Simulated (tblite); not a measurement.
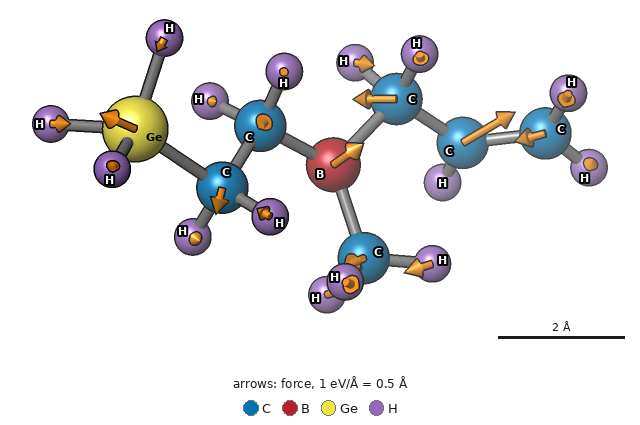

Starting geometry of C6H15BGe with the computed forces as orange arrows. The picture is a ball-and-stick view, seen at a tilt.

These are results of GFN2-xTB geometry optimisation, gas phase in tblite 0.8.0, not measurements. 

**What follows when this structure is relaxed?**

It isn't relaxed: the largest force vector, on a C atom, is 2.05 eV/Å. The final displacements have little in common with the starting forces (cosine between the two patterns 0.16). After 155 geometry steps the energy has fallen by 52.1 kJ/mol. The atom that moves furthest after the best rigid fit is an H atom (0.79 Å). By element the largest moves are H 0.79 Å, C 0.43 Å, B 0.35 Å, Ge 0.27 Å. Among the contacts that change: Ge–H 1.558 → 1.498 Å, C–H 1.141 → 1.091 Å, C–Ge 1.924 → 1.973 Å, C–H 1.123 → 1.094 Å. Bond angles that change, for instance: B–C–H 103.7° → 111.2°, C–C–H 115.3° → 108.5°, H–C–H 113.6° → 108.3°. Among other motions, groups turn about C–Ge by about 25°, B–C by about 25°. The run took 1.3 s on 1 thread of Arm Neoverse V1, on a shared host.
